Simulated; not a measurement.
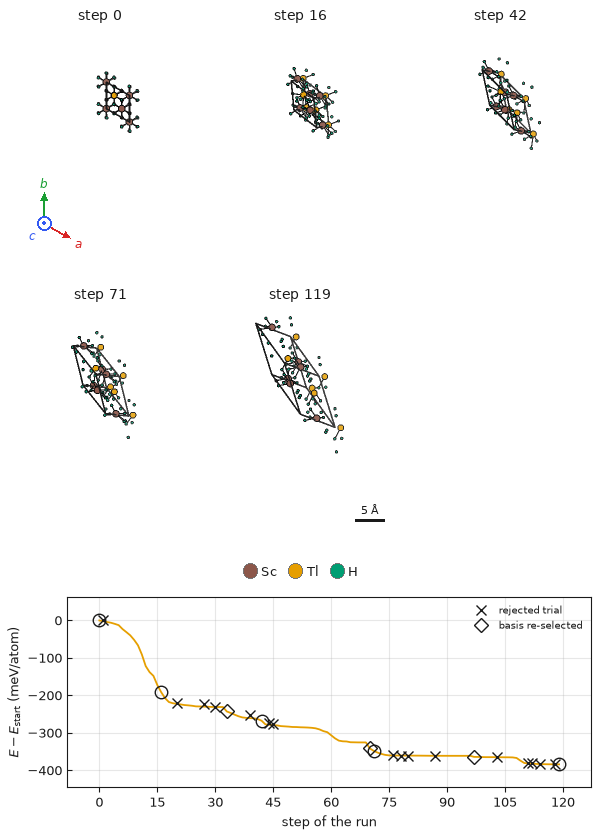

Frames of a relaxation of solid ScTlH6 (built on the MgTiF6-148 type type), marked on the history of the run. A ball-and-stick model of the larger cell on standard axes (3 times the calculation's cell), seen along the c axis.

Case: shaken.

These are results of an electronic-structure code, DFT, PBEsol, plane waves, PAW, not measurements. (plane-wave cutoff 420 eV; k-point mesh 4 × 4 × 4; occupations fermi dirac; smearing width 0.05 eV; no spin polarisation; cell and atoms relaxed; force threshold 0.01 eV/Å; at most 120 steps)

Question: What happens along the run?

Answer: The relaxation stopped without meeting its thresholds, so the last structure isn't shown to be converged. The energy falls by 384 meV per atom in 100 accepted moves (119 points after the start). The largest force component goes from 0.38 to 0.027 eV/Å. Pressure: 0.50 GPa at the start and 0.01 GPa at the end. The line search rejected the trial steps at points 1, 20, 27, 30, 39, 44, 45, 76 and more of the run, counted from 0. At 3 points the geometry stayed and the basis and grid were re-selected for the new cell (energy shift of 15.9 meV per atom at most each time). The largest move relative to the cell is that of an H atom, 1.72 Å roughly along [2 3 1]. By element the largest moves are H 1.72 Å, Tl 1.06 Å, Sc 0.77 Å. Cell: a 4.674 → 8.842 Å (+89.2 %), b 4.653 → 9.426 Å (+102.6 %), c 13.829 → 14.747 Å (+6.6 %), α 90.2° → 70.0°, β 90.0° → 125.2°, γ 120.0° → 159.5°. Volume −1.5 %. Near-neighbour distances that change, for instance: H–Sc 7.991 → 2.135 Å, H–Sc 7.062 → 1.952 Å, Sc–Sc 8.472 → 3.362 Å, H–Tl 6.504 → 2.155 Å. New near contacts form, among them: H–H (2.77 → 0.77 Å), H–Sc (3.26 → 2.10 Å), H–Sc (3.26 → 2.20 Å), H–Sc (3.78 → 1.95 Å). Near contacts open, among them: H–Sc (1.97 → 3.07 Å), H–Sc (2.02 → 2.77 Å), H–Tl (1.92 → 4.33 Å), H–Tl (1.95 → 2.99 Å). Among the angles between lasting bonds that change: H–Sc–H 178.9° → 125.8°, H–Sc–H 90.8° → 58.6°, H–Sc–H 88.9° → 119.0°. The space group stays P1 (No. 1). Cost: 3.2 min on 4 threads of Arm Neoverse V2 (shared host), peak memory 0.49 GiB. Energy changes below include the shifts from bases selected anew. From step 0 to 16: an H atom moves most (1.12 Å), volume −7.1 %, energy −191 meV per atom. From step 16 to 42: an H atom moves most (1.09 Å), volume +2.0 %, energy −76.3 meV per atom. From step 42 to 71: an H atom moves most (1.19 Å), volume −7.2 %, energy −80.3 meV per atom. From step 71 to 119: an H atom moves most (0.77 Å), volume +12.2 %, energy −36.1 meV per atom.

```json
{"step": "0", "E − E(0), meV/atom": "0.00", "largest force component, eV/Å": "0.3770", "pressure, GPa": "0.50", "volume, Å³/atom": "10.850", "note": ""}
{"step": "1", "E − E(0), meV/atom": "1.58", "largest force component, eV/Å": "0.4825", "pressure, GPa": "-0.24", "volume, Å³/atom": "10.888", "note": "rejected"}
{"step": "2", "E − E(0), meV/atom": "-4.21", "largest force component, eV/Å": "0.0935", "pressure, GPa": "-0.07", "volume, Å³/atom": "10.903", "note": ""}
{"step": "3", "E − E(0), meV/atom": "-6.09", "largest force component, eV/Å": "0.1740", "pressure, GPa": "-0.35", "volume, Å³/atom": "10.836", "note": ""}
{"step": "4", "E − E(0), meV/atom": "-9.11", "largest force component, eV/Å": "0.2556", "pressure, GPa": "-1.19", "volume, Å³/atom": "10.639", "note": ""}
{"step": "5", "E − E(0), meV/atom": "-12.52", "largest force component, eV/Å": "0.2234", "pressure, GPa": "-1.57", "volume, Å³/atom": "10.184", "note": ""}
{"step": "6", "E − E(0), meV/atom": "-22.92", "largest force component, eV/Å": "0.2155", "pressure, GPa": "0.32", "volume, Å³/atom": "9.762", "note": ""}
{"step": "7", "E − E(0), meV/atom": "-31.15", "largest force component, eV/Å": "0.2683", "pressure, GPa": "1.77", "volume, Å³/atom": "9.317", "note": ""}
{"step": "8", "E − E(0), meV/atom": "-39.71", "largest force component, eV/Å": "0.3538", "pressure, GPa": "3.27", "volume, Å³/atom": "8.997", "note": ""}
{"step": "9", "E − E(0), meV/atom": "-51.77", "largest force component, eV/Å": "0.3524", "pressure, GPa": "1.83", "volume, Å³/atom": "9.148", "note": ""}
{"step": "10", "E − E(0), meV/atom": "-66.32", "largest force component, eV/Å": "0.4769", "pressure, GPa": "-0.52", "volume, Å³/atom": "9.475", "note": ""}
{"step": "16", "E − E(0), meV/atom": "-191.26", "largest force component, eV/Å": "0.7040", "pressure, GPa": "-0.79", "volume, Å³/atom": "10.076", "note": ""}
{"step": "21", "E − E(0), meV/atom": "-223.96", "largest force component, eV/Å": "0.1125", "pressure, GPa": "-0.01", "volume, Å³/atom": "10.192", "note": ""}
{"step": "27", "E − E(0), meV/atom": "-223.54", "largest force component, eV/Å": "0.3089", "pressure, GPa": "1.23", "volume, Å³/atom": "9.889", "note": "rejected"}
{"step": "33", "E − E(0), meV/atom": "-242.90", "largest force component, eV/Å": "0.0159", "pressure, GPa": "1.20", "volume, Å³/atom": "10.016", "note": "same geometry, new basis"}
{"step": "39", "E − E(0), meV/atom": "-253.15", "largest force component, eV/Å": "0.2794", "pressure, GPa": "-1.72", "volume, Å³/atom": "10.734", "note": "rejected"}
{"step": "44", "E − E(0), meV/atom": "-272.89", "largest force component, eV/Å": "0.4028", "pressure, GPa": "1.17", "volume, Å³/atom": "9.741", "note": "rejected"}
{"step": "50", "E − E(0), meV/atom": "-284.21", "largest force component, eV/Å": "0.0806", "pressure, GPa": "-0.17", "volume, Å³/atom": "9.908", "note": ""}
{"step": "56", "E − E(0), meV/atom": "-287.80", "largest force component, eV/Å": "0.2597", "pressure, GPa": "-0.71", "volume, Å³/atom": "9.957", "note": ""}
{"step": "62", "E − E(0), meV/atom": "-320.65", "largest force component, eV/Å": "0.1887", "pressure, GPa": "0.58", "volume, Å³/atom": "9.361", "note": ""}
{"step": "67", "E − E(0), meV/atom": "-325.37", "largest force component, eV/Å": "0.0529", "pressure, GPa": "0.02", "volume, Å³/atom": "9.385", "note": ""}
{"step": "73", "E − E(0), meV/atom": "-356.10", "largest force component, eV/Å": "0.1035", "pressure, GPa": "0.38", "volume, Å³/atom": "9.822", "note": ""}
{"step": "79", "E − E(0), meV/atom": "-360.52", "largest force component, eV/Å": "0.0230", "pressure, GPa": "-0.05", "volume, Å³/atom": "10.202", "note": ""}
{"step": "85", "E − E(0), meV/atom": "-360.92", "largest force component, eV/Å": "0.1008", "pressure, GPa": "-0.06", "volume, Å³/atom": "10.183", "note": ""}
{"step": "90", "E − E(0), meV/atom": "-361.13", "largest force component, eV/Å": "0.0135", "pressure, GPa": "0.02", "volume, Å³/atom": "10.172", "note": ""}
{"step": "96", "E − E(0), meV/atom": "-361.16", "largest force component, eV/Å": "0.0048", "pressure, GPa": "-0.01", "volume, Å³/atom": "10.172", "note": ""}
{"step": "102", "E − E(0), meV/atom": "-364.72", "largest force component, eV/Å": "0.1790", "pressure, GPa": "0.17", "volume, Å³/atom": "10.806", "note": ""}
{"step": "108", "E − E(0), meV/atom": "-366.94", "largest force component, eV/Å": "0.2472", "pressure, GPa": "-0.13", "volume, Å³/atom": "10.895", "note": ""}
{"step": "113", "E − E(0), meV/atom": "-382.79", "largest force component, eV/Å": "0.0599", "pressure, GPa": "-0.20", "volume, Å³/atom": "10.708", "note": ""}
{"step": "119", "E − E(0), meV/atom": "-383.93", "largest force component, eV/Å": "0.0270", "pressure, GPa": "0.01", "volume, Å³/atom": "10.691", "note": ""}
```
